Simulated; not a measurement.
# Puckered PbS monolayer: how its atoms lie

Puckered PbS monolayer; a = 4.205 Å in the plane. Cell and atoms were relaxed with PBE with D3(BJ) dispersion.

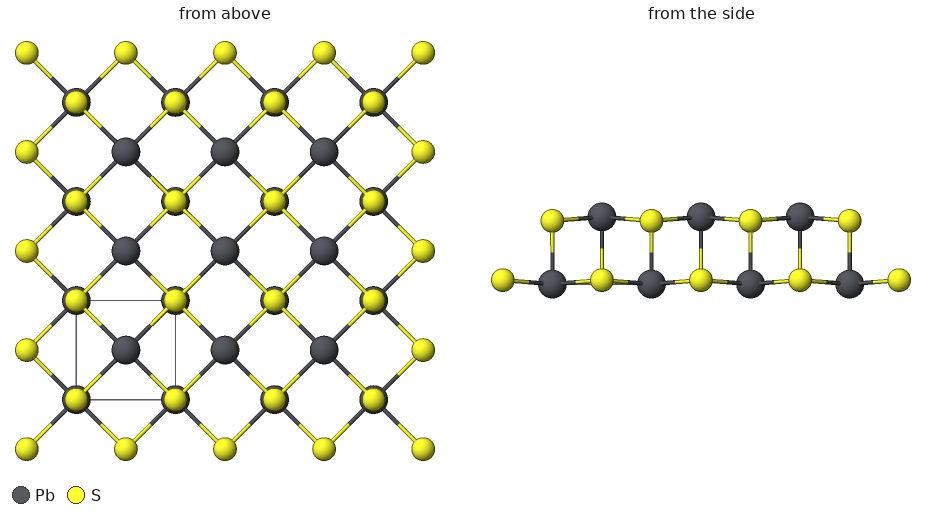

From bottom to top the planes hold Pb and S, Pb and S, and the layer measures 2.85 Å from the lowest to the highest nuclei. Each Pb has five S neighbours, 2.68–2.98 Å away, at the corners of a distorted square pyramid.

Run time: 3 min on 4 threads of Intel Xeon at 2.50GHz (Skylake/Cascade Lake), shared host (cell relaxation, PBE-D3(BJ), PbS, 4 atoms, k-mesh 8×8×1, cutoff 420 eV).
